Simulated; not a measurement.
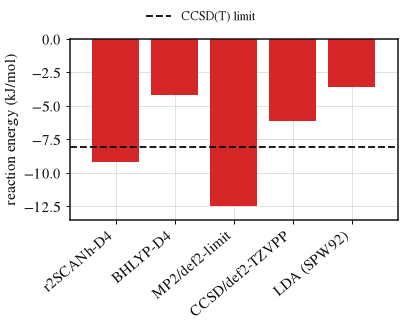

Electronic reaction energy of CH₈B₂N₂ (CBNBN) + HBr (Br) → BNH₃Br (NBBr) + CH₆BN (CBN) (SMILES in brackets) at several levels (functionals in def2-TZVPP unless a basis is named), isolated molecules at PBE0-D4 triple-zeta geometries, minima by their frequencies, no zero-point or thermal terms. The line is frozen-core CCSD(T) at the basis limit (MP2 extrapolated from triple and quadruple zeta, plus CCSD(T) less MP2 in a smaller set). The distance of CCSD/def2-TZVPP to the limit includes basis error.

What do zero-point energy and temperature add?

Answer. Zero-point change 9.5 kJ/mol; at 298.15 K and 1 bar the CCSD(T) limit plus thermal terms gives an enthalpy of reaction of −0.8 and a free energy of −7.3 kJ/mol (harmonic PBE0-D4 modes, ideal gas).

What range do the values span, the line included?

Answer. From −12.5 kJ/mol (MP2/def2-limit) to −3.6 kJ/mol (LDA (SPW92)).

Known limits of this run: no scalar relativity up to krypton; outer-core shells are correlated without core-valence functions, which makes the correlated values less sure; one conformer of each flexible molecule.
